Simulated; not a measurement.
**Geometry relaxation of Tl (part 1 of 2)**

System: Tl (3 atoms in the cell).
Method: DFT PBE, scalar-relativistic, plane waves, PAW, no spin polarisation.

The structure was made by a generator, so it may or may not be a known phase. Figures and captions count atoms from 1; the log counts them from 0 in places.

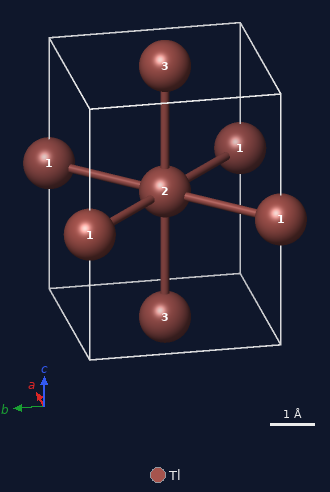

The structure as given in the input (ball-and-stick view of the cell of the calculation, seen at an oblique angle; atoms are numbered from 1 in the order of the input). An atom can appear more than once, as a periodic image. Near neighbours in the periodic cell (some may lie outside the picture): Tl has 4 Tl at 3.17 Å; Tl has 6 Tl at 3.10 to 3.17 Å; Tl has 2 Tl at 3.10 Å.

**The input**
```yaml
crystal:
  lattice:
    - [4.4774813331, 0.0, 0.0]
    - [0.0, 4.4774813331, 0.0]
    - [0.0, 0.0, 6.1978770061]
  atoms:
    - { symbol: Tl, position: [0.0, 0.0, 0.5] }
    - { symbol: Tl, position: [0.5, 0.5, 0.5] }
    - { symbol: Tl, position: [0.5, 0.5, 0.0] }
basis:
  ecutwfc: 420
kpoints:
  mp_grid: { grid: [10, 10, 8] }
hamiltonian:
  xc: pbe
scf:
  occupations: { method: gaussian, width: 0.1 }
output:
  forces: true
  stress: true
  eigenvalues: true
  write_density: true
  write_potential: true
  elf: true
  volumetric_format: npy
relax:
  adjacent_minimum: "off"
  f_tol: 0.01
  max_steps: 80
  cell: { stress_tol: 0.05 }
```

Machine: 1 thread of Intel Xeon @ 2.50GHz (Skylake/Cascade Lake), 189 GiB of memory available, shared host.

Launch command:
```bash
dft run input.yaml --threads 1 --pin off --max-ram 2560MiB --backend cpu --events-out ev --progress --plain --runs-dir out
```

**The program's output**
```
Engine: dft, x86_64-unknown-linux-gnu
Pseudopotentials: kind: paw
Pseudopotential: Tl, paw, valence charge 13, recommended cutoff 420 eV (normal), Tl.paw
Functional definition: PBE
  parameter kappa = 0.804
  parameter beta = 0.06672455060314922
  exchange = pbe_x(kappa = kappa, mu = beta*pi^2/3)
  correlation = pbe_c(beta = beta)
Crystal: 3 atoms, lattice volume = 124.254 Å³
Basis set: ecut = 420 eV, 2453 PW (Γ), exchange–correlation on 60×60×90 points (8 copies of the dense FFT grid, shifted against one another)
Bands: 24, of which v1, the nominal top of the filled ones, is band 20 counted from 1 (19 counted from 0)
Symmetry: 16 space group operations
Space group: P4/mmm (ITA 123), of the structure as read, at distance tolerance 5.0e-5 Å
k-points: 105 of 800
Non-local potential: Tl, projectors of the file, l = 0: 2, l = 1: 2, l = 2: 2, l = 3: 1
PAW form: soft (Blöchl's): semilocal exchange-correlation on the pseudo side does not see the compensation charge
PAW one-centre angular grid: Tl, 590 points (default); XC on 64 Gauss nodes
Initial density: superposition of atomic densities (neutral atoms: chi_scale 0, normalization atom), corrected by the library's trained network
Initial wavefunctions: pseudopotential atomic-orbital guess
Functional: x = pbe(κ = 0.804, μ = 0.2195149727645171), c = pbe(β = 0.06672455060314922)
SCF iter   1: F=—  HF=-34331.594656 eV  |F-HF|=—  |Δ(HF+E_count)|=         —  Δρ=1.37e-3  dr2=3.15e-3  ethr=1.77e-3  ⟨swp⟩=5.7  Hψ=11075  notcnv=0
preconditioner: auto → LDOS  [metal: Δε(μ)=0.021 eV  Ē_g=12.016 eV  σ=0.100 eV  W_gap=0.12  n_scr=28 (ndim 8)  ℏωp=20.8 eV  f_vac=0.044  D(μ)=2.50/eV (n_scr^D=14)  β→1.0]
SCF iter   2: F=—  HF=-34331.594734 eV  |F-HF|=—  |Δ(HF+E_count)|=   7.80e-5  Δρ=6.22e-4  dr2=7.34e-4  ethr=8.09e-6  ⟨swp⟩=2.0  Hψ=5386  notcnv=0
SCF iter   3: F=—  HF=-34331.594727 eV  |F-HF|=—  |Δ(HF+E_count)|=   7.23e-6  Δρ=4.04e-4  dr2=2.27e-4  ethr=1.88e-6  ⟨swp⟩=2.0  Hψ=4534  notcnv=0
SCF iter   4: F=—  HF=-34331.594673 eV  |F-HF|=—  |Δ(HF+E_count)|=   5.46e-5  Δρ=4.98e-5  dr2=6.33e-6  ethr=5.83e-7  ⟨swp⟩=2.0  Hψ=4383  notcnv=0
SCF iter   5: F=—  HF=-34331.594696 eV  |F-HF|=—  |Δ(HF+E_count)|=   2.32e-5  Δρ=1.02e-5  dr2=3.20e-7  ethr=1.62e-8  ⟨swp⟩=2.0  Hψ=3997  notcnv=0
SCF iter   6: F=-34331.594696 eV  HF=-34331.594696 eV  |F-HF|=2.56e-8  |Δ(HF+E_count)|=   5.62e-8  Δρ=4.92e-6  dr2=3.84e-8  ethr=2.56e-10  ⟨swp⟩=9.6  Hψ=17546  notcnv=0
SCF 1 converged in 6 iterations: F = -34331.594696 eV  dr2 = 3.84e-8
  greatest PAW one-centre occupation: 0.965 electrons in one spin orbital (limit 2), on the Tl atom at site 2 (counted from 0), in its partial waves of l = 2
relax step   1: F+E_penalty+E_count = -34331.59469577 eV  Δ(F+E_penalty+E_count) = +0.000e0 eV  max|allowed force component| = 6.942e-29 eV/Å  Δτ_max = 0.0000 Å  P = +0.061 GPa  Ω = 124.254 Å³  (6 SCF iters, dr2 threshold 1.00e-7 eV, accepted)
Crystal: 3 atoms, lattice volume = 124.114 Å³
Basis set: ecut = 420 eV, 2461 PW (Γ), exchange–correlation on 60×60×90 points (8 copies of the dense FFT grid, shifted against one another)
Initial density: handed on by an earlier stage of this run
Initial wavefunctions: those handed on with the density
iter 1 solved again at ethr=2.38e-7 eV; its pass at ethr=3.10e-3 eV (dr2=9.27e-5 eV) is discarded
SCF iter   1: F=—  HF=-34331.599484 eV  |F-HF|=—  |Δ(HF+E_count)|=         —  Δρ=2.08e-4  dr2=8.30e-5  ethr=2.38e-7  ⟨swp⟩=2.4  Hψ=15389  notcnv=0
preconditioner: auto → LDOS  [metal: Δε(μ)=0.028 eV  Ē_g=12.021 eV  σ=0.100 eV  W_gap=0.16  n_scr=28 (ndim 8)  ℏωp=20.8 eV  f_vac=0.050  D(μ)=2.35/eV (n_scr^D=14)  β→1.0]
SCF iter   2: F=—  HF=-34331.599489 eV  |F-HF|=—  |Δ(HF+E_count)|=   4.37e-6  Δρ=1.00e-4  dr2=1.78e-5  ethr=2.13e-7  ⟨swp⟩=2.3  Hψ=4498  notcnv=0
SCF iter   3: F=—  HF=-34331.599487 eV  |F-HF|=—  |Δ(HF+E_count)|=   1.31e-6  Δρ=5.60e-5  dr2=3.65e-6  ethr=4.56e-8  ⟨swp⟩=2.0  Hψ=4571  notcnv=0
SCF iter   4: F=-34331.599486 eV  HF=-34331.599486 eV  |F-HF|=1.08e-7  |Δ(HF+E_count)|=   1.29e-6  Δρ=7.62e-6  dr2=2.03e-7  ethr=7.69e-10  ⟨swp⟩=6.9  Hψ=16219  notcnv=0
SCF 2 converged in 4 iterations: F = -34331.599486 eV  dr2 = 2.03e-7
relax step   2: F+E_penalty+E_count = -34331.59948582 eV  Δ(F+E_penalty+E_count) = -4.790e-3 eV  max|allowed force component| = 1.867e-29 eV/Å  Δτ_max = 0.0000 Å  P = +0.062 GPa  Ω = 124.114 Å³  energy of the carried Pulay correction = +2.872e-5 eV  (4 SCF iters, dr2 threshold 3.00e-7 eV, accepted)
Crystal: 3 atoms, lattice volume = 124.361 Å³
Basis set: ecut = 420 eV, 2477 PW (Γ), exchange–correlation on 60×60×90 points (8 copies of the dense FFT grid, shifted against one another)
iter 1 solved again at ethr=8.70e-7 eV; its pass at ethr=3.10e-3 eV (dr2=3.39e-4 eV) is discarded
SCF iter   1: F=—  HF=-34331.602413 eV  |F-HF|=—  |Δ(HF+E_count)|=         —  Δρ=3.39e-4  dr2=2.40e-4  ethr=8.70e-7  ⟨swp⟩=2.0  Hψ=14860  notcnv=0
preconditioner: auto → LDOS  [metal: Δε(μ)=0.032 eV  Ē_g=12.017 eV  σ=0.100 eV  W_gap=0.18  n_scr=28 (ndim 8)  ℏωp=20.8 eV  f_vac=0.047  D(μ)=2.20/eV (n_scr^D=14)  β→1.0]
SCF iter   2: F=—  HF=-34331.602385 eV  |F-HF|=—  |Δ(HF+E_count)|=   2.75e-5  Δρ=1.51e-4  dr2=3.58e-5  ethr=6.16e-7  ⟨swp⟩=2.4  Hψ=4305  notcnv=0
SCF iter   3: F=—  HF=-34331.602387 eV  |F-HF|=—  |Δ(HF+E_count)|=   1.56e-6  Δρ=9.60e-5  dr2=1.04e-5  ethr=9.17e-8  ⟨swp⟩=2.0  Hψ=4572  notcnv=0
SCF iter   4: F=—  HF=-34331.602383 eV  |F-HF|=—  |Δ(HF+E_count)|=   3.95e-6  Δρ=1.10e-5  dr2=3.58e-7  ethr=2.67e-8  ⟨swp⟩=2.0  Hψ=4364  notcnv=0
SCF iter   5: F=-34331.602383 eV  HF=-34331.602383 eV  |F-HF|=4.36e-9  |Δ(HF+E_count)|=   2.47e-8  Δρ=2.52e-6  dr2=1.66e-8  ethr=7.69e-10  ⟨swp⟩=9.1  Hψ=17028  notcnv=0
SCF 3 converged in 5 iterations: F = -34331.602383 eV  dr2 = 1.66e-8
relax step   3: F+E_penalty+E_count = -34331.60238282 eV  Δ(F+E_penalty+E_count) = -2.897e-3 eV  max|allowed force component| = 8.349e-30 eV/Å  Δτ_max = 0.0000 Å  P = +0.019 GPa  Ω = 124.361 Å³  energy of the carried Pulay correction = -1.661e-5 eV  (5 SCF iters, dr2 threshold 3.00e-7 eV, accepted)
Initial wavefunctions: pseudopotential atomic-orbital guess (no wavefunctions were taken with the density)
iter 1 solved again at ethr=1.98e-8 eV; its pass at ethr=3.10e-3 eV (dr2=7.73e-6 eV) is discarded
SCF iter   1: F=—  HF=-34331.602380 eV  |F-HF|=—  |Δ(HF+E_count)|=         —  Δρ=2.80e-5  dr2=1.40e-7  ethr=1.98e-8  ⟨swp⟩=3.6  Hψ=18568  notcnv=0
preconditioner: auto → LDOS  [metal: Δε(μ)=0.033 eV  Ē_g=12.017 eV  σ=0.100 eV  W_gap=0.18  n_scr=28 (ndim 8)  ℏωp=20.8 eV  f_vac=0.047  D(μ)=2.19/eV (n_scr^D=14)  β→1.0]
SCF iter   2: F=—  HF=-34331.602398 eV  |F-HF|=—  |Δ(HF+E_count)|=   1.74e-5  Δρ=2.44e-6  dr2=6.12e-9  ethr=3.59e-10  ⟨swp⟩=2.0  Hψ=4569  notcnv=0
SCF iter   3: F=—  HF=-34331.602398 eV  |F-HF|=—  |Δ(HF+E_count)|=   1.48e-9  Δρ=8.87e-7  dr2=1.57e-9  ethr=1.57e-11  ⟨swp⟩=2.0  Hψ=4568  notcnv=0
SCF iter   4: F=—  HF=-34331.602398 eV  |F-HF|=—  |Δ(HF+E_count)|=  2.33e-10  Δρ=4.24e-7  dr2=2.59e-10  ethr=4.04e-12  ⟨swp⟩=2.0  Hψ=4568  notcnv=0
SCF iter   5: F=—  HF=-34331.602398 eV  |F-HF|=—  |Δ(HF+E_count)|=  1.24e-10  Δρ=2.70e-7  dr2=4.72e-11  ethr=1.00e-12  ⟨swp⟩=2.7  Hψ=4615  notcnv=0
SCF iter   6: F=-34331.602398 eV  HF=-34331.602398 eV  |F-HF|=0.00e0  |Δ(HF+E_count)|=  3.20e-10  Δρ=6.54e-8  dr2=3.40e-12  ethr=1.00e-12  ⟨swp⟩=5.0  Hψ=10068  notcnv=0
SCF 4 converged in 6 iterations: F = -34331.602398 eV  dr2 = 3.40e-12
relax step   4: F+E_penalty+E_count = -34331.60239775 eV  Δ(F+E_penalty+E_count) = -1.493e-5 eV  max|allowed force component| = 8.480e-30 eV/Å  Δτ_max = 0.0000 Å  P = +0.018 GPa  Ω = 124.361 Å³  stress off target by 2.60e-2 GPa  SCF on the basis re-selected at this cell (its energy is not comparable with the rows above)  (6 SCF iters)
```

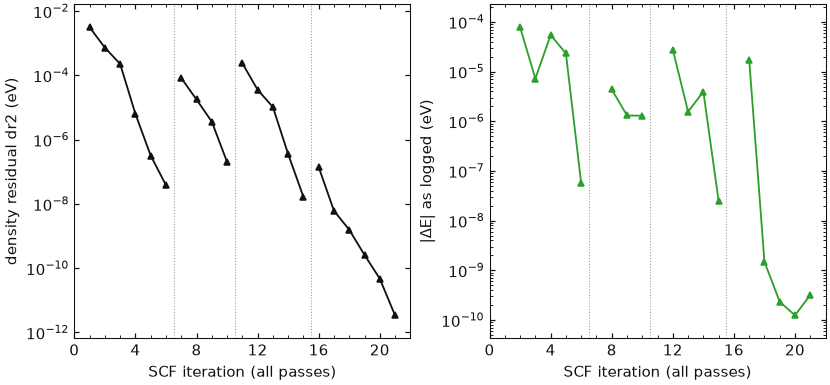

Convergence of the self-consistent field: density residual dr2 and size of the energy change against the SCF iteration. The dotted lines part the SCF passes of the relaxation: geometry steps, rejected trials and re-solves on a re-selected basis. The passes take 6, 4, 5 and 6 iterations.

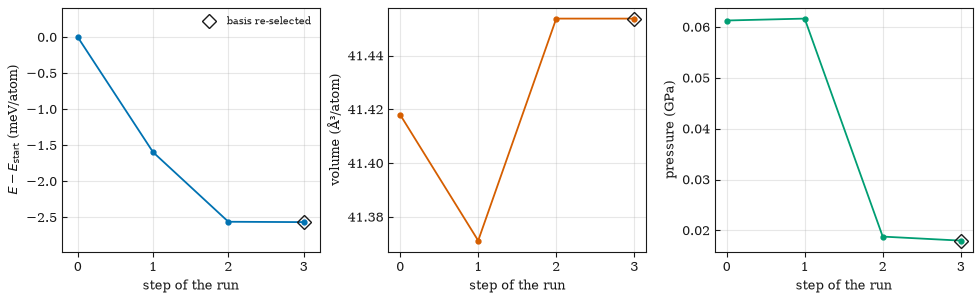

Progress of the relaxation, step by step (the first geometry is step 0 here and step 1 in the log).

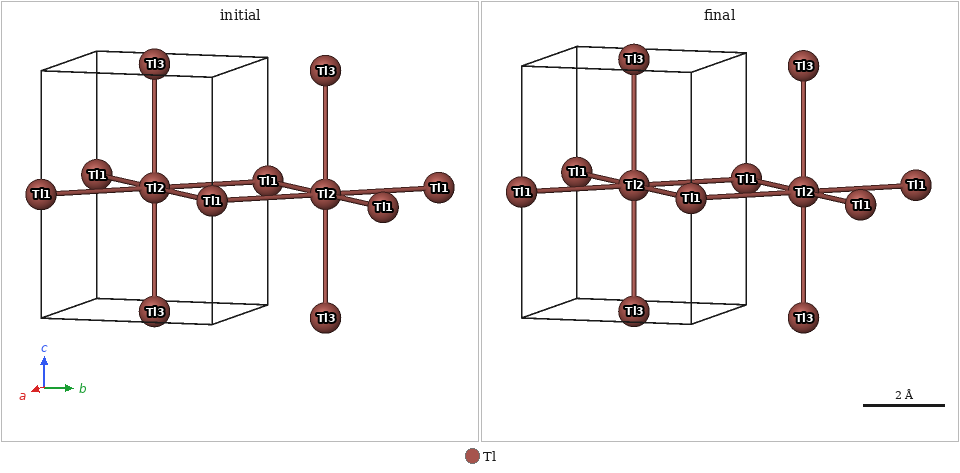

Before (left) and after (right) the relaxation, at one scale (ball-and-stick view of the cell of the calculation, repeated 1 × 2 × 1, seen slightly off an axis). The atoms keep their places relative to the cell (all moves are under 0.005 Å). The volume changes by +0.1 %, with a = b 4.477 → 4.438 Å (−0.9 %), c 6.198 → 6.313 Å (+1.9 %). Among the contacts that change: Tl2–Tl3 3.099 → 3.157 Å, Tl1–Tl2 3.166 → 3.138 Å. The space group stays P4/mmm (No. 123). After 2 geometry steps the energy has fallen by 2.6 meV per atom. All forces vanish by symmetry, so only the cell relaxes. The pressure goes from 0.06 to 0.02 GPa. A last SCF at the same geometry on a re-selected plane-wave basis shifts the energy by next to nothing (0.0 meV per atom). (Atoms are counted from 1 in the order of the input.)

The PBE cell relaxation behind this (3 atoms in its input) took 2.2 min on one thread of Intel Xeon at 2.5 GHz (Skylake/Cascade Lake). The machine was shared, so the time is rough. The program was a development build.
